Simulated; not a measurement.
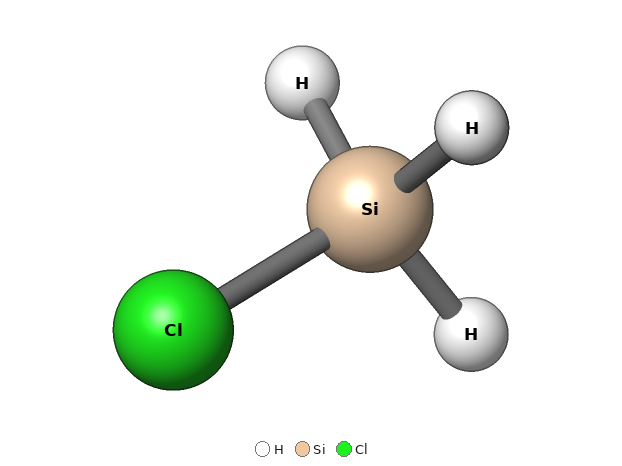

The computed structure is the end point of a PBE0-D4/def2-TZVP optimisation. Method: RKS PBE0-D4/def2-TZVP.

Predict the main results.

The species is ClH3Si.
- dipole moment: 1.26 D
- harmonic zero-point energy: 68.6 kJ/mol

Time and hardware: the PBE0-D4/def2-TZVP vibrational analysis behind this (5 atoms in its input) took 6 s of wall time on 4 threads (processor not recorded). The program was a development build.
